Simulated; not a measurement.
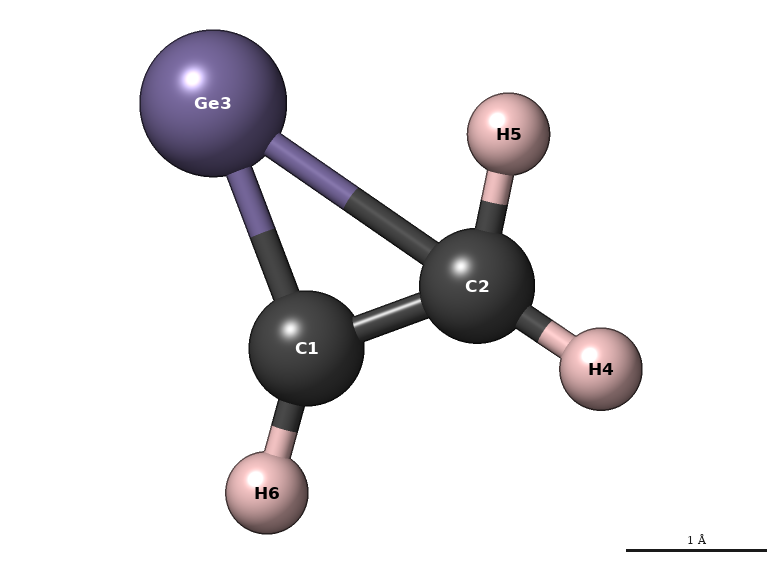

Orthographic view with a scale bar. Charge +1, singlet. The geometry was computed by an optimisation with PBE0-D4/def2-TZVP. No frequency run is at hand to confirm it as a minimum.

Reconstruct the coordinates (Å) as seen: x to the right, y up, z towards the viewer, origin at the mean of the atomic positions.

```xyz
6
C2H3Ge
C   -0.64  -0.43  -0.17
C    0.59   0.02   0.14
Ge  -1.31   1.33  -0.26
H    1.48  -0.58   0.32
H    0.81   1.11   0.23
H   -0.93  -1.47  -0.27
```

The PBE0-D4/def2-TZVP run behind this (6 atoms in its input) took 15 s of wall time on 2 threads of Intel Xeon 6975P-C. The host was shared, so the time is rough. The program was a development build.
